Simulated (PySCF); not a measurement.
## NMR shielding calculation of C$_{2}$HF$_{3}$

- system: C$_{2}$HF$_{3}$ (Trifluoroethylene), SMILES FC=C(F)F
- method: GIAO PBE0/def2-TZVP NMR shielding, non-relativistic, gas phase (PySCF 2.14.0)

The geometry comes from this level: PBE0-D3(BJ)/def2-SVP. Figures and captions count atoms from 1; the log counts them from 0 in places.

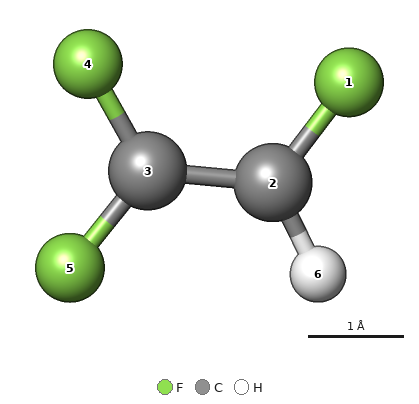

Figure 1. The input geometry (ball-and-stick view, seen at a tilt; atoms are numbered from 1 in the order of the input). Bond lengths as drawn: C–C 1.33 Å, C–F 1.31 to 1.33 Å and C–H 1.09 Å.

## Input file
```
{"job": {"kind": "nmr", "xc": "PBE0", "basis": "def2-TZVP", "pop": true}, "charge": 0, "multiplicity": 1}
F      0.991124     1.461272     0.146510
C      0.671529     0.175365     0.066865
C     -0.593464    -0.213947    -0.061664
F     -1.621951     0.589229    -0.122968
F     -0.942292    -1.474319    -0.141393
H      1.495055    -0.537598     0.112650
```

The first line tells a small driver script what to run in PySCF; the rest is the geometry in Å.

Machine: 1 CPU thread, shared host.

Run as:
```bash
OMP_NUM_THREADS=1 python <driver script> task.json out
```

## Output
```
coarse grid: 6056 points
cycle   1  E = -375.9979426372  dE =  8.498e-01  |g| = 6.991e-01  |ddm| = 2.172e+00
cycle   2  E = -375.8990468948  dE =  9.890e-02  |g| = 1.066e+00  |ddm| = 8.910e-01
cycle   3  E = -376.0730332826  dE = -1.740e-01  |g| = 7.159e-02  |ddm| = 5.879e-01
cycle   4  E = -376.0736002031  dE = -5.669e-04  |g| = 4.437e-02  |ddm| = 7.284e-02
cycle   5  E = -376.0739133993  dE = -3.132e-04  |g| = 7.970e-03  |ddm| = 3.201e-02
cycle   6  E = -376.0739231155  dE = -9.716e-06  |g| = 2.785e-03  |ddm| = 5.939e-03
final grid: 62600 points
cycle   7  E = -376.0798126299  dE = -5.213e-05  |g| = 4.710e-03  |ddm| = 3.132e-02
cycle   8  E = -376.0798075772  dE =  5.053e-06  |g| = 6.593e-03  |ddm| = 7.529e-03
cycle   9  E = -376.0798172332  dE = -9.656e-06  |g| = 8.434e-04  |ddm| = 4.507e-03
cycle  10  E = -376.0798173709  dE = -1.378e-07  |g| = 2.743e-04  |ddm| = 7.757e-04
cycle  11  E = -376.0798173820  dE = -1.107e-08  |g| = 1.028e-04  |ddm| = 2.101e-04
cycle  12  E = -376.0798173835  dE = -1.485e-09  |g| = 7.899e-06  |ddm| = 5.891e-05
cycle  13  E = -376.0798173835  dE = -6.821e-12  |g| = 2.849e-06  |ddm| = 5.862e-06
```

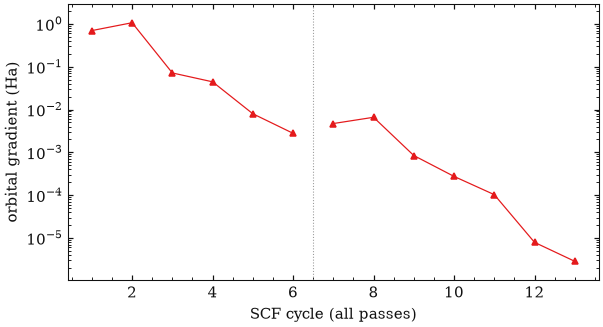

Figure 2. Convergence of the self-consistent field: orbital gradient against the SCF cycle. The dotted line marks the change from a coarse to the final integration grid. The first 6 cycles use a coarse grid, the final grid takes over at cycle 7, and the field converges after 13 cycles in all.

```
converged SCF energy = -376.0798173835

GIAO shielding tensors (ppm)
atom      isotropic    diamagn.    paramagn.     s11        s22        s33       span
  0 F      391.230     465.647     -74.417    317.399    394.885    461.406    144.007
  1 C       63.793     252.255    -188.462     10.569     83.873     96.937     86.368
  2 C       21.118     251.929    -230.810    -50.456     50.232     63.578    114.033
  3 F      275.735     467.469    -191.734    240.428    283.351    303.426     62.998
  4 F      305.411     467.544    -162.133    276.258    300.061    339.914     63.656
  5 H       24.960      29.507      -4.546     22.837     23.202     28.843      6.005
```

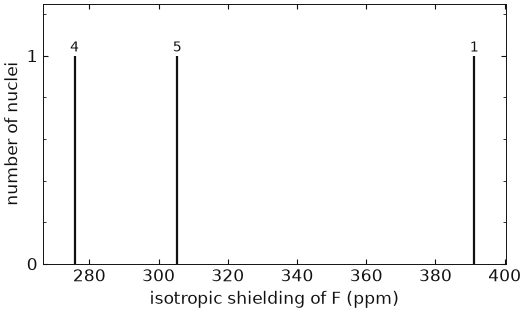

Figure 3. Isotropic shieldings of the fluorine nuclei in this fixed geometry, labelled by atom number; shielding grows to the right, so chemical shift grows to the left. The least shielded is F4 (275.7 ppm), the most shielded F1 (391.2 ppm).

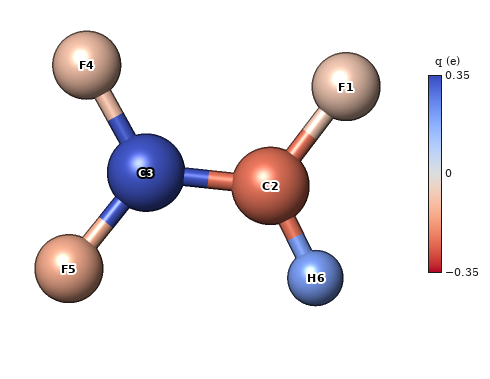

Figure 4. ESP-fitted charges, as the colour of each atom (ball-and-stick view, seen on its broad side; atoms are numbered from 1 in the order of the input). By element: F −0.14 to −0.08, C −0.23 to +0.33 and H +0.21 e.

## Summary

| quantity | value |
| --- | --- |
| outcome | converged |
| total energy | −376.079817 hartree |
| HOMO | −7.49 eV |
| LUMO | 0.58 eV |
| dipole moment | 1.19 D |
| isotropic shielding, F | 275.7 to 391.2 ppm |
| isotropic shielding, C | 21.1 to 63.8 ppm |
| isotropic shielding, H | 25.0 ppm |
| wall time | 15 s |
| peak memory | 0.67 GiB |

Hardware: one thread of Arm Neoverse N1. The machine was shared with other jobs.
